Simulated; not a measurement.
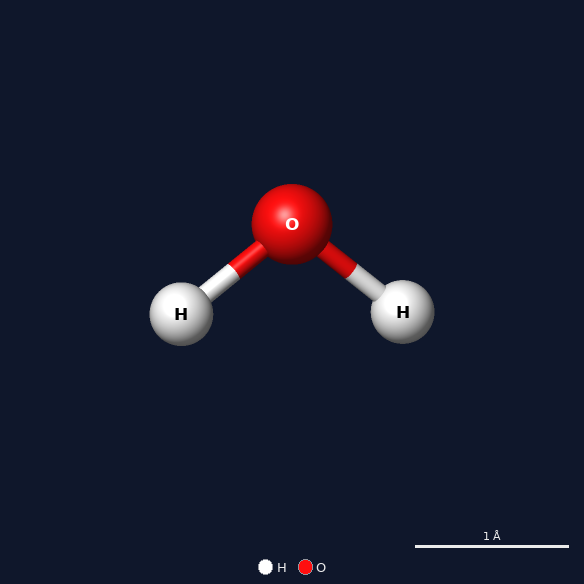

Figure made from data computed with an electronic-structure code.

Description:

The molecule is H₂O. The point group is C2v. Coordination: 1 O bent.

The PBE0-D4/def2-TZVP relaxation behind this (3 atoms in its input) needed 1.2 s on 8 threads of Intel Xeon at 2.5 GHz. The host was shared, and the program was a development build.
